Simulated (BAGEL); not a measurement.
# MnClO3 (MnO3Cl): HF/6-31G(d) (density fitting with qzvpp-jkfit, spherical functions)

Aim: the vertical ionisation energy of MnClO3 (MnO3Cl) at HF/6-31G* (density fitting with qzvpp-jkfit, spherical functions), from 2 runs. 

The results are computed with BAGEL 1.2.2.

8 further runs of the same task are left out: 8 that didn't finish. Runs told in other sessions of the task aren't counted.

**1. The molecule**

The species is MnClO3 (5 atoms), meant as a singlet with charge 0. As SMILES, `[O]=[Mn](=[O])(=[O])[Cl]`. The coordinates come from a PBE0-D4/def2-TZVP relaxation.

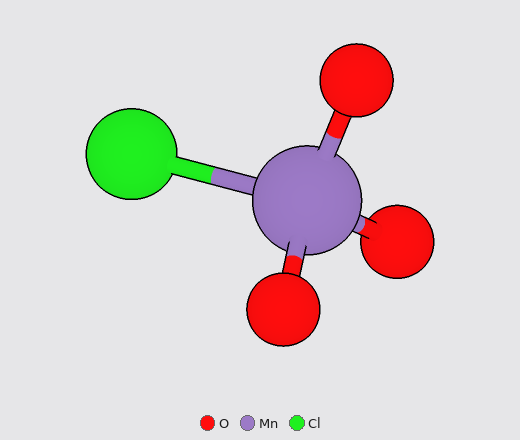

Viewed from a chosen angle; oxygen red, manganese light purple, chlorine green.

**2. A single-point energy at HF/6-31G(d) (density fitting with qzvpp-jkfit, spherical functions)**

hf.json reads:

```json
{ "bagel": [

{
  "title": "molecule",
  "basis": "6-31gs.json",
  "df_basis": "qzvpp-jkfit",
  "angstrom": true,
  "geometry": [
    { "atom": "O", "xyz": [   -0.552170,   -0.393040,    1.439090 ] },
    { "atom": "Mn", "xyz": [   -0.001390,   -0.140740,    0.020900 ] },
    { "atom": "O", "xyz": [    1.449920,   -0.643810,   -0.116550 ] },
    { "atom": "O", "xyz": [   -0.915550,   -0.759800,   -1.055840 ] },
    { "atom": "Cl", "xyz": [    0.019200,    1.937370,   -0.287600 ] }
  ]
},
{ "title": "hf" },
{ "title": "print", "file": "orbitals.molden", "orbitals": true }

]}
```

The basis set 6-31G* is read from a file made from the Basis Set Exchange's data (not shown).

Started as:

```bash
$ BAGEL_NUM_THREADS=1 BAGEL hf.json > hf.out
```

The log of the run:

```text
* using 1 threads per process

  ===============================================================
  ===============================================================

  *** Geometry ***

  { "atom" : "O", "xyz" : [     -1.043450,     -0.742738,      2.719486 ] },
  { "atom" : "Mn", "xyz" : [     -0.002627,     -0.265960,      0.039495 ] },
  { "atom" : "O", "xyz" : [      2.739952,     -1.216625,     -0.220248 ] },
  { "atom" : "O", "xyz" : [     -1.730139,     -1.435814,     -1.995248 ] },
  { "atom" : "Cl", "xyz" : [      0.036283,      3.661099,     -0.543485 ] },

  Number of auxiliary basis functions:      623

  Since a DF basis is specified, we compute 2- and 3-index integrals:
    o Being stored without compression. Storage requirement is 0.044 GB

  Number of basis functions:       94
  Number of electrons      :       66

    * METHOD: MOLECULE                             0.45

  *** RHF ***

  === Nuclear Repulsion ===
   425.8430004408

      * DIIS with orbital gradients will be used.

  === RHF iteration (6-31gs.json) ===
      0      -1832.10155520          0.04967004           0.15
      1      -1823.69869248          0.14240844           0.15
      2      -1833.20349727          0.00412033           0.14
      3      -1833.21736352          0.00173008           0.14
      4      -1833.22075090          0.00102464           0.14
      5      -1833.22221710          0.00093636           0.14
      6      -1833.22319058          0.00060160           0.14
      7      -1833.22419841          0.00026198           0.16
      8      -1833.22447288          0.00018917           0.15
      9      -1833.22458352          0.00018937           0.16
     10      -1833.22494773          0.00017771           0.16
     11      -1833.22545330          0.00012562           0.16
     12      -1833.22560705          0.00008204           0.16
     13      -1833.22568220          0.00007249           0.15
     14      -1833.22569267          0.00005467           0.15
     15      -1833.22570899          0.00004197           0.15
[... 28 lines of this table left out ...]
     44      -1833.22579662          0.00000003           0.14
     45      -1833.22579662          0.00000002           0.13
     46      -1833.22579662          0.00000002           0.14
     47      -1833.22579662          0.00000002           0.14
     48      -1833.22579662          0.00000001           0.15
     49      -1833.22579662          0.00000001           0.15
     50      -1833.22579662          0.00000001           0.15
     51      -1833.22579662          0.00000001           0.16
    * SCF iteration converged.

    * Permanent dipole moment:
           (    0.002557,     0.255706,    -0.037915) a.u.

    * METHOD: HF                                   7.86

    * METHOD: PRINT                                0.01

  ===============================================================
```

Run time: 8.7 s. Hardware: 1 thread of Arm Neoverse V2, shared host; peak memory 0.18 GiB.

**3. The doublet cation, same level**

calc.json reads:

```json
{ "bagel": [

{
  "title": "molecule",
  "basis": "6-31gs.json",
  "df_basis": "qzvpp-jkfit",
  "angstrom": true,
  "geometry": [
    { "atom": "O", "xyz": [   -0.552170,   -0.393040,    1.439090 ] },
    { "atom": "Mn", "xyz": [   -0.001390,   -0.140740,    0.020900 ] },
    { "atom": "O", "xyz": [    1.449920,   -0.643810,   -0.116550 ] },
    { "atom": "O", "xyz": [   -0.915550,   -0.759800,   -1.055840 ] },
    { "atom": "Cl", "xyz": [    0.019200,    1.937370,   -0.287600 ] }
  ]
},
{
  "title": "rohf",
  "charge": 1,
  "nopen": 1
},
{
  "title": "print",
  "file": "orbitals.molden",
  "orbitals": true
}

]}
```

The basis set 6-31G* is read from a file made from the Basis Set Exchange's data (not shown).

Started as:

```bash
$ BAGEL_NUM_THREADS=1 BAGEL calc.json > calc.out
```

The log of the run:

```text
* using 1 threads per process

  ===============================================================
  ===============================================================

  *** Geometry ***

  { "atom" : "O", "xyz" : [     -1.043450,     -0.742738,      2.719486 ] },
  { "atom" : "Mn", "xyz" : [     -0.002627,     -0.265960,      0.039495 ] },
  { "atom" : "O", "xyz" : [      2.739952,     -1.216625,     -0.220248 ] },
  { "atom" : "O", "xyz" : [     -1.730139,     -1.435814,     -1.995248 ] },
  { "atom" : "Cl", "xyz" : [      0.036283,      3.661099,     -0.543485 ] },

  Number of auxiliary basis functions:      623

  Since a DF basis is specified, we compute 2- and 3-index integrals:
    o Being stored without compression. Storage requirement is 0.044 GB

  Number of basis functions:       94
  Number of electrons      :       66

    * METHOD: MOLECULE                             0.42

  *** Open-shell HF ***

  === Nuclear Repulsion ===
   425.8430004408

      * DIIS with orbital gradients will be used.

  === ROHF iteration (6-31gs.json) ===
      0      -1831.55021217          0.10274125           0.30
      1      -1822.69567967          0.28663133           0.30
      2      -1785.85178888          0.43382766           0.26
      3      -1831.68840952          0.10023829           0.27
      4      -1831.06878628          0.11452567           0.28
      5      -1832.07142089          0.08707020           0.28
      6      -1832.28917460          0.07377243           0.29
      7      -1832.76727016          0.01032596           0.30
      8      -1832.79707134          0.00774709           0.28
      9      -1832.80949796          0.00378038           0.27
     10      -1832.81445550          0.00176494           0.26
     11      -1832.81793837          0.00109359           0.28
     12      -1832.81908217          0.00096604           0.28
     13      -1832.81966009          0.00093125           0.30
     14      -1832.82020943          0.00075068           0.28
     15      -1832.82109676          0.00054233           0.28
[... 71 lines of this table left out ...]
     87      -1832.82212583          0.00000003           0.31
     88      -1832.82212583          0.00000002           0.29
     89      -1832.82212583          0.00000002           0.29
     90      -1832.82212583          0.00000002           0.29
     91      -1832.82212583          0.00000001           0.30
     92      -1832.82212583          0.00000001           0.32
     93      -1832.82212583          0.00000001           0.32
     94      -1832.82212583          0.00000001           0.29
    * SCF iteration converged.

    * S^2 (ROHF) is 0.7500

    * Permanent dipole moment:
           (   -0.009539,    -1.136079,     0.179991) a.u.

    * METHOD: ROHF                                28.00

    * METHOD: PRINT                                0.01

  ===============================================================
```

It took 29 s on 1 thread of Arm Neoverse V2, shared host; peak memory 0.18 GiB.

**4. Outcome**

Level: HF/6-31G* (density fitting with qzvpp-jkfit, spherical functions).

| quantity | value |
| --- | --- |
| singlet MnClO3: total energy | -1833.22580 Eh |
| singlet MnClO3: dipole moment | 0.66 D |
| singlet MnClO3: HOMO energy | -13.02 eV |
| singlet MnClO3: LUMO energy | -2.30 eV |
| singlet MnClO3: HOMO–LUMO gap | 10.71 eV |
| doublet cation: total energy | -1832.82213 Eh |
| doublet cation: ⟨S²⟩ | 0.750 |
| vertical ionisation energy (to the doublet cation) | 10.984 eV |

In words: The vertical ionisation energy comes to 10.98 eV (253 kcal/mol). The negative HOMO energy of the first species, 13.02 eV, lies 2.03 eV above that difference.
